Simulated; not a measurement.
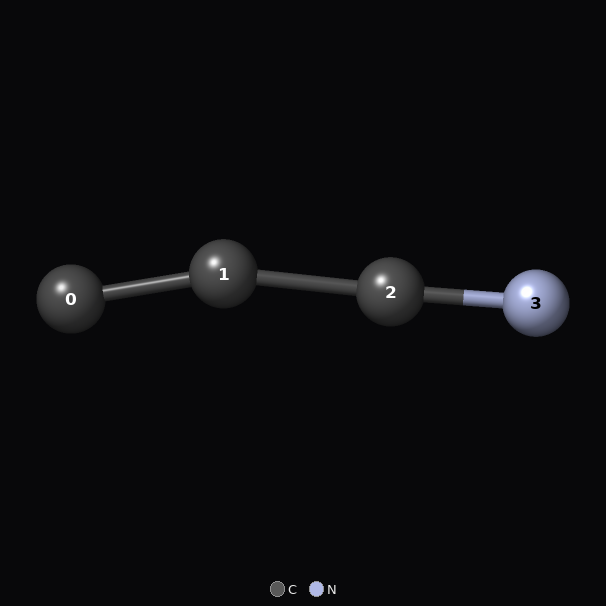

The picture shows the input geometry. Atoms are numbered from 0, in the order of the input.

Input file:

```yaml
crystal:
  periodic: [false, false, false]
  atoms:
    - {symbol: C, position_ang: [0.950498, -0.859778, 1.413902]}
    - {symbol: C, position_ang: [0.253641, -0.185755, 0.603002]}
    - {symbol: C, position_ang: [-0.336831, 0.299471, -0.527910]}
    - {symbol: N, position_ang: [-0.867309, 0.746063, -1.488995]}
basis:
  gaussian: {orbitals: def2-TZVP}
magnetization: {spin_polarized: true, initial_magnetization: 1}
hamiltonian: {xc: pbe0, dispersion: d4}
relax: {f_tol: 0.005, max_steps: 200}
```

Command:

```sh
dft run in.yaml --threads 2 --pin off --events-out ev --progress --plain --max-ram 4352MiB
```

Result (its end):

```
mean field -4590.68597365 eV, -168.7045978530 hartree, gradient 1.2e-5 eV, S^2 0.808421; 3 other end points of the search recorded, 0 dependent functions left out
the calculation of the forces begins
reference -4590.68599577 eV, -168.7045986658 hartree; 13, 12 occupied and 111, 112 virtual orbitals, 695 factors
Total energy: -4590.74071945 eV, -168.7066097239 hartree
Atom 0 at     0.891579    -0.781746     1.454099 Å, force    -0.000043     0.000043    -0.000041 eV/Å
Atom 1 at     0.319186    -0.279862     0.520595 Å, force     0.000050    -0.000048     0.000051 eV/Å
Atom 2 at    -0.331144     0.290352    -0.540068 Å, force     0.000045    -0.000045     0.000043 eV/Å
Atom 3 at    -0.879622     0.771257    -1.434628 Å, force    -0.000051     0.000050    -0.000053 eV/Å
Dipole moment:     0.291426    -0.255523     0.475309 e Å
```

Timing: the PBE0-D4/def2-TZVP run behind this (4 atoms in its input) took 1.7 min of wall time on 2 threads of Arm Neoverse N1. The host was shared with other jobs. The program was a development build.
